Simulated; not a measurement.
# The potential across VS₂, cleavage plane

VS₂, cleavage plane between vacuum on both sides (PBE with spin–orbit coupling, 12 × 12 k-points in the plane). The curve is the electrostatic potential energy of an electron, averaged over planes parallel to the surface; zero is the Fermi level.

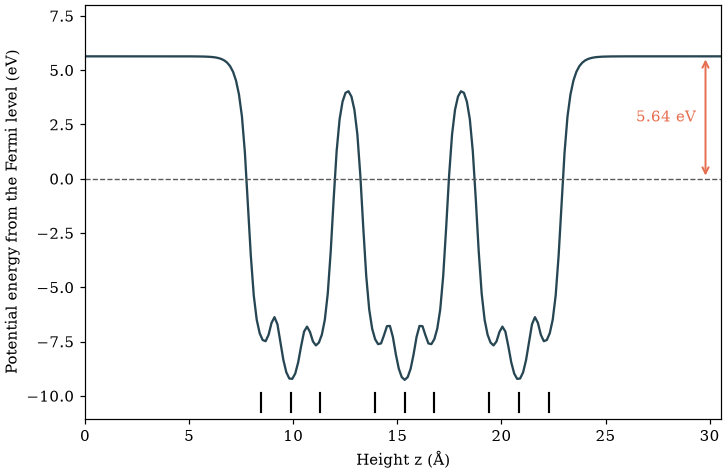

Away from the layers the potential is flat, and its height above the Fermi level is the work function: 5.64 eV on both faces. The ticks at the foot mark the nine atomic layers, 13.8 Å from the first to the last. Near the atoms the curve depends on how their cores are smoothed; only its flat parts count here. Whether such a sheet can be made isn't tested here.

Values given without a source come from calculations.

Run time: 98 s on 2 threads of Intel Xeon 6975P-C (Granite Rapids), shared host (SCF, PBE, spin-orbit, VS2, 9 atoms, k-mesh 12×12×1, cutoff 420 eV).
